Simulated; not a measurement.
# Calculations on C2H10Ge

**1. Relaxation**

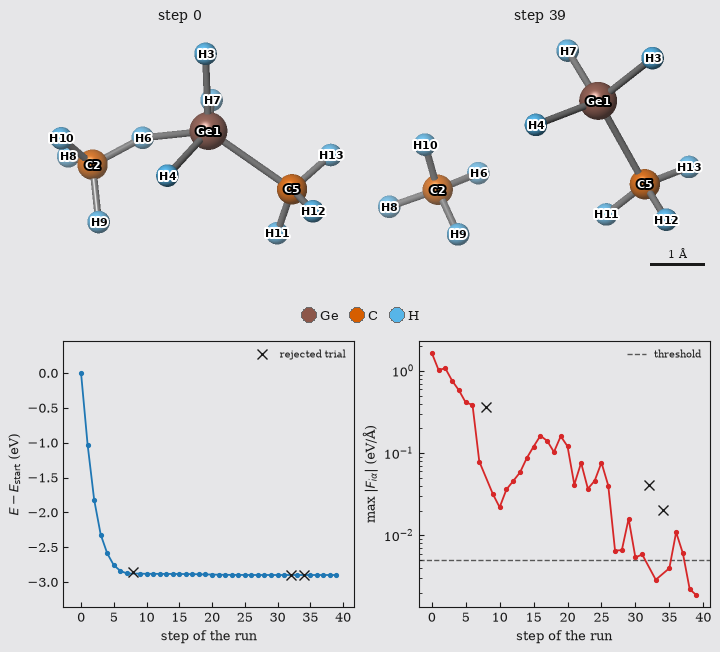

First and last geometry of a relaxation of C$_{2}$H$_{10}$Ge (started from a transition state, displaced along its imaginary mode), with the history of the run. Style: ball-and-stick. Shown at a tilt.

All numbers below come from RKS PBE0-D4/def2-TZVP. (force threshold 0.005 eV/Å; at most 200 steps)

Question: Read the history and describe the run.

Answer: It converged. Over 36 accepted moves (39 points after the start) the energy falls by 2.898 eV. The largest force component goes from 1.7 to 0.0019 eV/Å. The line search rejected the trial steps at points 8, 32, 34 of the run, counted from 0. The forces were under the threshold at step 33 (counted from 0), but the run went on from there. The largest move after the best rigid fit is that of H3, 1.82 Å. By element the largest moves are H 1.82 Å, Ge 0.93 Å, C 0.75 Å. Near-neighbour distances that change, for instance: Ge1–H6 1.759 → 3.763 Å, Ge1–C2 2.446 → 3.949 Å, Ge1–H7 1.743 → 1.539 Å, Ge1–H4 1.649 → 1.539 Å. Bonds break, among them: Ge1–H6 (1.76 → 3.76 Å). Bond angles that change, for instance: H4–Ge1–H7 150.4° → 108.5°, C5–Ge1–H7 90.1° → 110.5°, H3–Ge1–C5 128.0° → 110.3°. The run took 26 s on 8 threads of Intel Xeon 6975P-C (shared host).

```csv
step,"E − E(0), eV","largest force component, eV/Å",note
0,0.0000,1.6504,
1,-1.0266,1.0240,
2,-1.8171,1.0711,
3,-2.3184,0.7565,
4,-2.5884,0.5791,
5,-2.7577,0.4117,
6,-2.8390,0.3857,
7,-2.8762,0.0789,
8,-2.8541,0.3650,rejected
9,-2.8788,0.0318,
10,-2.8811,0.0219,
12,-2.8822,0.0458,
13,-2.8826,0.0582,
15,-2.8839,0.1200,
16,-2.8847,0.1624,
18,-2.8875,0.1030,
19,-2.8901,0.1603,
21,-2.8943,0.0414,
22,-2.8956,0.0760,
24,-2.8975,0.0461,
25,-2.8978,0.0765,
27,-2.8982,0.0065,
28,-2.8982,0.0066,
30,-2.8983,0.0054,
31,-2.8983,0.0059,
33,-2.8984,0.0029,
34,-2.8984,0.0203,rejected
36,-2.8984,0.0109,
37,-2.8984,0.0060,
39,-2.8984,0.0019,
```

**2. Relaxation**

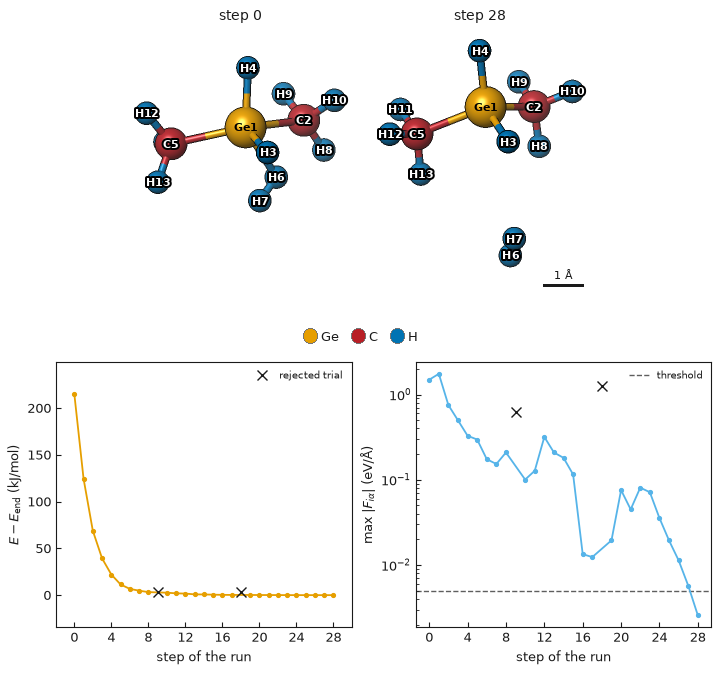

First and last geometry of a relaxation of C$_{2}$H$_{10}$Ge (started from a transition state, displaced along its imaginary mode), with the history of the run. A ball-and-stick model, seen at a tilt.

All numbers below come from RKS PBE0-D4/def2-TZVP. Set-up: force threshold 0.005 eV/Å; at most 200 steps.

### What do the curves and the structures tell?

It converged. The largest move after the best rigid fit is that of H6, 2.02 Å. By element the largest moves are H 2.02 Å, Ge 0.52 Å, C 0.41 Å. Among the contacts that change: Ge1–H6 1.838 → 3.910 Å, Ge1–H7 2.046 → 3.433 Å, Ge1–C2 2.158 → 1.954 Å, H6–H7 0.796 → 0.747 Å. Bonds break, among them: Ge1–H6 (1.84 → 3.91 Å). Bond angles that change, for instance: C2–Ge1–H4 87.7° → 109.7°, Ge1–C2–H8 132.2° → 110.2°, C2–Ge1–C5 122.0° → 110.6°. Among other motions, groups turn about Ge1–C5 by about 35°. Over 26 accepted moves (28 points after the start) the energy falls by 215.1 kJ/mol. Largest force component: 1.5 eV/Å at the start, 0.0026 eV/Å at the end. The line search rejected the trial steps at points 9, 18 of the run, counted from 0.

**3. Reaction**

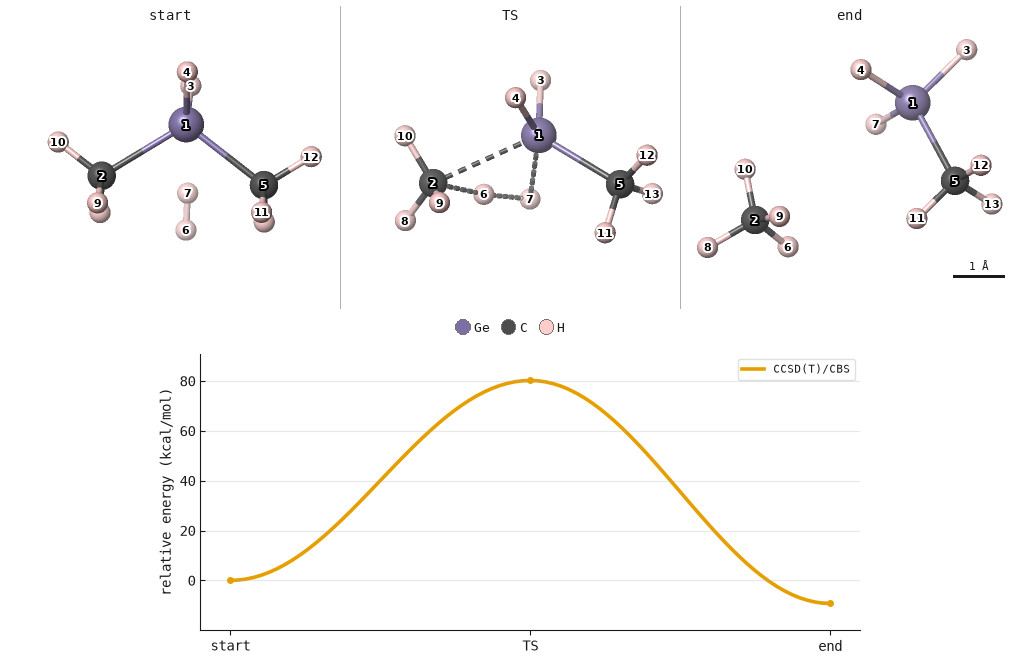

A reaction step of C$_{2}$H$_{10}$Ge, with its energy diagram. A ball-and-stick model, seen face on. Dashed sticks mark bonds that form or break.

Stationary points at PBE0-D4/def2-TZVP, single-point energies with CCSD(T)/CBS (def2-TZVPP where no basis is named). The energies are electronic, without zero-point or thermal terms, and both ends are the minima reached downhill from the saddle, with any fragments still in contact. CCSD(T)/CBS stands for a frozen-core estimate: MP2 correlation extrapolated from def2-TZVPP and def2-QZVPP, CCSD(T) minus MP2 from the smaller set.

> Describe the step and its energetics.

Counted by bonded pieces, the start holds C₂H₈Ge + H₂ and the end holds CH₄ + CH₆Ge. From the start over the saddle to the end, bonds form: Ge1–H7 (3.43 → 1.89 → 1.54 Å), C2–H6 (3.91 → 1.38 → 1.09 Å). Bonds break: Ge1–C2 (1.95 → 2.30 → 3.95 Å), H6–H7 (0.75 → 1.15 → 3.26 Å). The saddle has one imaginary mode, 1777i cm⁻¹. With CCSD(T)/CBS the barrier is 80.2 kcal/mol from the start and 89.4 kcal/mol from the end, and the end lies 9.3 kcal/mol below the start.
